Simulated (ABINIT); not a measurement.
SiS3: dielectric calculation (part 1 of 3)

- system: SiS3 (4 atoms in the cell)
- method: Kohn-Sham DFT of a periodic cell, PBEsol, PseudoDojo NC SR PBEsol v0.4.1 standard, no spin polarisation (ABINIT 10.8.3)

The structure was built on a prototype by a generator; it need not be a known phase.

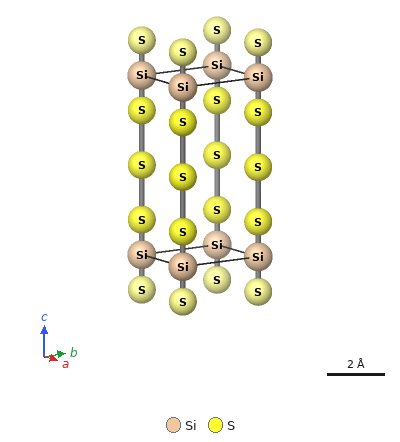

Figure 1. The structure (ball-and-stick view of the cell of the calculation, seen slightly off an axis; neighbours outside the cell are drawn fainter). An atom can appear more than once, as a periodic image.

### Input
```
# Datasets
ndtset 3

# Pseudopotentials
pp_dirpath "./"
pseudos "Si.upf, S.upf"

# Structure
acell 7.8502040043 7.8502040091 11.9883964753
rprim
     1.0000000000     0.0000000000     0.0000000000
    -0.4999999997     0.8660254040     0.0000000000
     0.0000000000     0.0000000000     1.0000000000
ntypat 2
znucl 14 16
natom 4
typat 1 2 2 2
xred
            0.0            0.0            0.0
            0.0            0.0   0.8048107000
            0.0            0.0   0.1951893000
            0.0            0.0            1/2

# Plane-wave basis
ecut 544.227725 eV

# k points
ngkpt 4 4 2
nshiftk 1
shiftk 0.0 0.0 0.5

# Exchange and correlation
ixc -116133

# Bands and occupations
nband 11
occopt 1

# SCF cycle
nstep 80
diemac 6.0

# Output
prteig 0
prtebands 0
prtwf 0
prtden 0
prtpot 0

# Dataset 1: ground state
kptopt1 1
tolvrs1 1.0e-15
prtwf1 1

# Dataset 2: derivatives of the wave functions by k
iscf2 -3
rfelfd2 2
rfdir2 1 1 1
getwfk2 1
kptopt2 2
nqpt2 1
qpt2 0.0 0.0 0.0
tolwfr2 1.0e-18
prtwf2 1

# Dataset 3: response at q = 0 to electric field
rfelfd3 3
rfdir3 1 1 1
getwfk3 1
getddk3 2
kptopt3 2
nqpt3 1
qpt3 0.0 0.0 0.0
tolvrs3 1.0e-8
```

### File mrgddb.in
```
merged_DDB
SiS3
2
runo_DS1_DDB
runo_DS3_DDB
```

### File anaddb.abi
```
ddb_filepath "merged_DDB"
output_file "anaddb.abo"
outdata_prefix "ana"
asr 1
chneut 1
dipdip 1
dieflag 2
enunit 0
```

Command:
```bash
abinit run.abi > log 2>&1
mrgddb < mrgddb.in > mrgddb.log 2>&1
anaddb anaddb.abi > anaddb.log 2>&1
```

### The program's output
```
.Version 10.8.3 of ABINIT
 DATASET    1 : space group P6/m m m (#191); Bravais hP (primitive hexag.)
================================================================================
 Values of the parameters that define the memory need for DATASET  1.
     intxc =       0    ionmov =       0      iscf =       7    lmnmax =       6
     lnmax =       6     mgfft =      50  mpssoang =       3    mqgrid =    3001
     natom =       4  nloc_mem =       1    nspden =       1   nspinor =       1
    nsppol =       1      nsym =      24    n1xccc =    2501    ntypat =       2
    occopt =       1   xclevel =       2
       mpw =        2752          nfft =       51200          nkpt =           4
================================================================================
================================================================================

 DATASET    2 : space group P6/m m m (#191); Bravais hP (primitive hexag.)
================================================================================
 Values of the parameters that define the memory need for DATASET  2 (RF).
     intxc =       0      iscf =      -3    lmnmax =       6     lnmax =       6
     mgfft =      50  mpssoang =       3    mqgrid =    3001     natom =       4
  nloc_mem =       1    nspden =       1   nspinor =       1    nsppol =       1
      nsym =      24    n1xccc =    2501    ntypat =       2    occopt =       1
   xclevel =       2
      nfft =       51200          nkpt =          16
================================================================================
================================================================================

 DATASET    3 : space group P6/m m m (#191); Bravais hP (primitive hexag.)
================================================================================
 Values of the parameters that define the memory need for DATASET  3 (RF).
     intxc =       0      iscf =       7    lmnmax =       6     lnmax =       6
     mgfft =      50  mpssoang =       3    mqgrid =    3001     natom =       4
  nloc_mem =       1    nspden =       1   nspinor =       1    nsppol =       1
      nsym =      24    n1xccc =    2501    ntypat =       2    occopt =       1
   xclevel =       2
      nfft =       51200          nkpt =          16
================================================================================
================================================================================

--------------------------------------------------------------------------------
------------- Echo of variables that govern the present computation ------------
--------------------------------------------------------------------------------
 -outvars: echo values of preprocessed input variables --------
            acell      7.8502040043E+00  7.8502040091E+00  1.1988396475E+01 Bohr
              amu      2.80855000E+01  3.20660000E+01
           diemac      6.00000000E+00
             ecut      2.00000000E+01 Hartree
           getddk1          0
           getddk2          0
           getddk3          2
           getwfk1          0
           getwfk2          1
           getwfk3          1
             iscf1          7
             iscf2         -3
             iscf3          7
              ixc     -116133
           jdtset        1    2    3
           kptopt1          1
           kptopt2          2
           kptopt3          2
         kptrlatt        4    0    0      0    4    0      0    0    2
          kptrlen      2.39767930E+01
            natom           4
            nband1         11
            nband2         11
            nband3         11
           ndtset           3
            ngfft          32      32      50
             nkpt1          4
             nkpt2         16
             nkpt3         16
             nqpt1          0
             nqpt2          1
             nqpt3          1
            nstep          80
             nsym          24
           ntypat           2
        optdriver1          0
        optdriver2          1
        optdriver3          1
           prtden           0
        prtebands           0
           prteig           0
            prtwf1          1
            prtwf2          1
            prtwf3          0
           rfelfd1          0
           rfelfd2          2
           rfelfd3          3
            rprim      1.0000000000E+00  0.0000000000E+00  0.0000000000E+00
                      -4.9999999970E-01  8.6602540400E-01  0.0000000000E+00
                       0.0000000000E+00  0.0000000000E+00  1.0000000000E+00
           shiftk      0.00000000E+00  0.00000000E+00  5.00000000E-01
          spgroup         191
           tolvrs1     1.00000000E-15
           tolvrs2     0.00000000E+00
           tolvrs3     1.00000000E-08
           tolwfr1     0.00000000E+00
           tolwfr2     1.00000000E-18
           tolwfr3     0.00000000E+00
            typat      1  2  2  2
           xangst      0.0000000000E+00  0.0000000000E+00  0.0000000000E+00
                       0.0000000000E+00  0.0000000000E+00  5.1057079790E+00
                       0.0000000000E+00  0.0000000000E+00  1.2382782267E+00
                       0.0000000000E+00  0.0000000000E+00  3.1719931028E+00
            xcart      0.0000000000E+00  0.0000000000E+00  0.0000000000E+00
                       0.0000000000E+00  0.0000000000E+00  9.6483897592E+00
                       0.0000000000E+00  0.0000000000E+00  2.3400067161E+00
                       0.0000000000E+00  0.0000000000E+00  5.9941982377E+00
             xred      0.0000000000E+00  0.0000000000E+00  0.0000000000E+00
                       0.0000000000E+00  0.0000000000E+00  8.0481070000E-01
                       0.0000000000E+00  0.0000000000E+00  1.9518930000E-01
                       0.0000000000E+00  0.0000000000E+00  5.0000000000E-01
            znucl       14.00000   16.00000

================================================================================

 chkinp: Checking input parameters for consistency, jdtset=   1.

 chkinp: Checking input parameters for consistency, jdtset=   2.

 chkinp: Checking input parameters for consistency, jdtset=   3.

================================================================================
== DATASET  1 ==================================================================

--- !DatasetInfo
iteration_state: {dtset: 1, }
dimensions: {natom: 4, nkpt: 4, mband: 11, nsppol: 1, nspinor: 1, nspden: 1, mpw: 2752, }
cutoff_energies: {ecut:  20.0, pawecutdg:  -1.0, }
electrons: {nelect:   2.20000000E+01, charge:   0.00000000E+00, occopt:   1.00000000E+00, tsmear:   1.00000000E-02, }
meta: {optdriver: 0, ionmov: 0, optcell: 0, iscf: 7, paral_kgb: 0, }
...

 Real(R)+Recip(G) space primitive vectors, cartesian coordinates (Bohr,Bohr^-1):
 R(1)=  7.8502040  0.0000000  0.0000000  G(1)=  0.1273852  0.0735459  0.0000000
 R(2)= -3.9251020  6.7984761  0.0000000  G(2)=  0.0000000  0.1470918  0.0000000
 R(3)=  0.0000000  0.0000000 11.9883965  G(3)=  0.0000000  0.0000000  0.0834140
 Unit cell volume ucvol=  6.3981382E+02 bohr^3
 Angles (23,13,12)=  9.00000000E+01  9.00000000E+01  1.20000000E+02 degrees

 getcut: wavevector=  0.0000  0.0000  0.0000  ngfft=  32  32  50
         ecut(hartree)=     20.000   => boxcut(ratio)=   2.02483

--- Pseudopotential description ------------------------------------------------
- pspini: atom type   1  psp file is ./Si.upf
  14.00000   4.00000  180301                  znucl, zion, pspdat
12 -116133 2 -1 1510                          pspcod,pspxc,lmax,lloc,mmax
     nproj     2     2     2

- pspini: atom type   2  psp file is ./S.upf
  16.00000   6.00000  180301                  znucl, zion, pspdat
12 -116133 2 -1 1146                          pspcod,pspxc,lmax,lloc,mmax
     nproj     2     2     2

   7.48437958E+02                                ecore*ucvol(ha*bohr**3)
--------------------------------------------------------------------------------

================================================================================

--- !BeginCycle
iteration_state: {dtset: 1, }
solver: {iscf: 7, nstep: 80, nline: 4, wfoptalg: 0, }
tolerances: {tolvrs: 1.00E-15, }
...

     iter   Etot(hartree)      deltaE(h)  residm     vres2
 ETOT  1  -34.969799045448    -3.497E+01 2.286E-02 1.101E+03
 ETOT  2  -35.138249063830    -1.685E-01 7.683E-04 1.038E+03
 ETOT  3  -35.371400779588    -2.332E-01 5.769E-03 5.204E+00
 ETOT  4  -35.373475016668    -2.074E-03 5.335E-05 8.998E-01
 ETOT  5  -35.373599866656    -1.248E-04 2.000E-06 3.326E-02
 ETOT  6  -35.373603042540    -3.176E-06 1.217E-07 5.710E-03
 ETOT  7  -35.373603616059    -5.735E-07 1.137E-08 4.589E-04
 ETOT  8  -35.373603674053    -5.799E-08 2.029E-09 3.381E-05
 ETOT  9  -35.373603676746    -2.693E-09 9.424E-11 1.520E-06
 ETOT 10  -35.373603676910    -1.635E-10 1.343E-11 2.132E-08
 ETOT 11  -35.373603676913    -3.048E-12 4.496E-13 2.855E-09
 ETOT 12  -35.373603676913    -2.132E-14 1.215E-13 7.037E-11
 ETOT 13  -35.373603676913    -2.842E-13 5.472E-15 3.104E-13
 ETOT 14  -35.373603676913    -3.482E-13 1.207E-15 1.582E-13
 ETOT 15  -35.373603676913     4.832E-13 6.423E-17 3.060E-15
 ETOT 16  -35.373603676914    -5.969E-13 1.382E-17 4.237E-16

 At SCF step   16       vres2   =  4.24E-16 < tolvrs=  1.00E-15 =>converged.

 Cartesian components of stress tensor (hartree/bohr^3)
  sigma(1 1)= -6.94567278E-06  sigma(3 2)=  0.00000000E+00
  sigma(2 2)= -6.94567591E-06  sigma(3 1)=  0.00000000E+00
  sigma(3 3)= -1.70553104E-02  sigma(2 1)=  1.20394118E-14

--- !ResultsGS
iteration_state: {dtset: 1, }
comment   : Summary of ground state results
lattice_vectors:
- [  7.8502040,   0.0000000,   0.0000000, ]
- [ -3.9251020,   6.7984761,   0.0000000, ]
- [  0.0000000,   0.0000000,  11.9883965, ]
lattice_lengths: [   7.85020,    7.85020,   11.98840, ]
lattice_angles: [ 90.000,  90.000, 120.000, ] # degrees, (23, 13, 12)
lattice_volume:   6.3981382E+02
convergence: {deltae: -5.969E-13, res2:  4.237E-16, residm:  1.382E-17, diffor: null, }
etotal    :  -3.53736037E+01
entropy   :   0.00000000E+00
fermie    :   6.92877892E-02
cartesian_stress_tensor: # hartree/bohr^3
- [ -6.94567278E-06,   1.20394118E-14,   0.00000000E+00, ]
- [  1.20394118E-14,  -6.94567591E-06,   0.00000000E+00, ]
- [  0.00000000E+00,   0.00000000E+00,  -1.70553104E-02, ]
pressure_GPa:   1.6740E+02
xred      :
- [  0.0000E+00,   0.0000E+00,   0.0000E+00, Si]
- [  0.0000E+00,   0.0000E+00,   8.0481E-01,  S]
- [  0.0000E+00,   0.0000E+00,   1.9519E-01,  S]
- [  0.0000E+00,   0.0000E+00,   5.0000E-01,  S]
cartesian_forces: # hartree/bohr
- [ -0.00000000E+00,  -0.00000000E+00,  -0.00000000E+00, ]
- [ -0.00000000E+00,  -0.00000000E+00,  -1.98127593E+00, ]
- [ -0.00000000E+00,  -0.00000000E+00,   1.98127593E+00, ]
- [ -0.00000000E+00,  -0.00000000E+00,  -0.00000000E+00, ]
force_length_stats: {min:   0.00000000E+00, max:   1.98127593E+00, mean:   9.90637963E-01, }
...

 Integrated electronic density in atomic spheres:
 ------------------------------------------------
 Atom  Sphere_radius  Integrated_density
    1        2.00000          4.66910849
    2        2.00000          5.02988932
    3        2.00000          5.02988932
    4        2.00000          4.16712661
================================================================================

 ----iterations are completed or convergence reached----

 Mean square residual over all n,k,spin=   42.890E-20; max=  13.823E-18
 reduced coordinates (array xred) for    4 atoms
       0.000000000000      0.000000000000      0.000000000000
       0.000000000000      0.000000000000      0.804810700000
       0.000000000000      0.000000000000      0.195189300000
       0.000000000000      0.000000000000      0.500000000000
 rms dE/dt=  9.6968E+00; max dE/dt=  2.3752E+01; dE/dt below (all hartree)
    1       0.000000000000      0.000000000000      0.000000000000
    2       0.000000000000      0.000000000000     23.752321317794
    3       0.000000000000      0.000000000000    -23.752321317794
    4       0.000000000000      0.000000000000      0.000000000000

 cartesian coordinates (angstrom) at end:
    1      0.00000000000000     0.00000000000000     0.00000000000000
    2      0.00000000000000     0.00000000000000     5.10570797899556
    3      0.00000000000000     0.00000000000000     1.23827822669922
    4      0.00000000000000     0.00000000000000     3.17199310284739

 cartesian forces (hartree/bohr) at end:
    1     -0.00000000000000    -0.00000000000000    -0.00000000000000
    2     -0.00000000000000    -0.00000000000000    -1.98127592516074
    3     -0.00000000000000    -0.00000000000000     1.98127592516074
    4     -0.00000000000000    -0.00000000000000    -0.00000000000000
 frms,max,avg= 8.0885251E-01 1.9812759E+00   0.000E+00  0.000E+00  0.000E+00 h/b

 cartesian forces (eV/Angstrom) at end:
    1     -0.00000000000000    -0.00000000000000    -0.00000000000000
    2     -0.00000000000000    -0.00000000000000  -101.88130438192675
    3     -0.00000000000000    -0.00000000000000   101.88130438192675
    4     -0.00000000000000    -0.00000000000000    -0.00000000000000
 frms,max,avg= 4.1592868E+01 1.0188130E+02   0.000E+00  0.000E+00  0.000E+00 e/A
 length scales=  7.850204004300  7.850204009100 11.988396475300 bohr
              =  4.154149057197  4.154149059737  6.343986205695 angstroms
 Fermi (or HOMO) energy (hartree) =   0.06929   Average Vxc (hartree)=  -0.29201
 Eigenvalues (hartree) for nkpt=   4  k points:
 kpt#   1, nband= 11, wtk=  0.06250, kpt=  0.0000  0.0000  0.2500 (reduced coord)
  -0.56199   -0.49380   -0.36477   -0.21418   -0.14820   -0.14820   -0.07580   -0.07580
   0.05906    0.06929    0.06929
 prteigrs : prtvol=0 or 1, do not print more k-points.

--- !EnergyTerms
iteration_state     : {dtset: 1, }
comment             : Components of total free energy in Hartree
kinetic             :  1.62541326950800E+01
hartree             :  1.10932584320598E+01
xc                  : -1.18844764366497E+01
Ewald energy        : -2.14025066182382E+01
psp_core            :  1.16977460747495E+00
local_psp           : -3.71344413027516E+01
non_local_psp       :  6.53065494611112E+00
total_energy        : -3.53736036769135E+01
total_energy_eV     : -9.62564792564748E+02
band_energy         : -3.93549645631717E+00
...

 Cartesian components of stress tensor (hartree/bohr^3)
  sigma(1 1)= -6.94567278E-06  sigma(3 2)=  0.00000000E+00
  sigma(2 2)= -6.94567591E-06  sigma(3 1)=  0.00000000E+00
  sigma(3 3)= -1.70553104E-02  sigma(2 1)=  1.20394118E-14

-Cartesian components of stress tensor (GPa)         [Pressure=  1.6740E+02 GPa]
- sigma(1 1)= -2.04348748E-01  sigma(3 2)=  0.00000000E+00
- sigma(2 2)= -2.04348840E-01  sigma(3 1)=  0.00000000E+00
- sigma(3 3)= -5.01784556E+02  sigma(2 1)=  3.54211724E-10

================================================================================
== DATASET  2 ==================================================================

--- !DatasetInfo
iteration_state: {dtset: 2, }
dimensions: {natom: 4, nkpt: 16, mband: 11, nsppol: 1, nspinor: 1, nspden: 1, mpw: 2752, }
cutoff_energies: {ecut:  20.0, pawecutdg:  -1.0, }
electrons: {nelect:   2.20000000E+01, charge:   0.00000000E+00, occopt:   1.00000000E+00, tsmear:   1.00000000E-02, }
meta: {optdriver: 1, rfelfd: 2, }
...

 mkfilename : getwfk/=0, take file _WFK from output of DATASET   1.

 Real(R)+Recip(G) space primitive vectors, cartesian coordinates (Bohr,Bohr^-1):
 R(1)=  7.8502040  0.0000000  0.0000000  G(1)=  0.1273852  0.0735459  0.0000000
 R(2)= -3.9251020  6.7984761  0.0000000  G(2)=  0.0000000  0.1470918  0.0000000
 R(3)=  0.0000000  0.0000000 11.9883965  G(3)=  0.0000000  0.0000000  0.0834140
 Unit cell volume ucvol=  6.3981382E+02 bohr^3
 Angles (23,13,12)=  9.00000000E+01  9.00000000E+01  1.20000000E+02 degrees
 setup1 : take into account q-point for computing boxcut.

 getcut: wavevector=  0.0000  0.0000  0.0000  ngfft=  32  32  50
         ecut(hartree)=     20.000   => boxcut(ratio)=   2.02483
--------------------------------------------------------------------------------

 ==>  initialize data related to q vector <==
```

Timing: the ABINIT run behind this (4 atoms in its input) took 1.7 min of wall time on one thread of Arm Neoverse V1. The host was shared, so the time is rough.
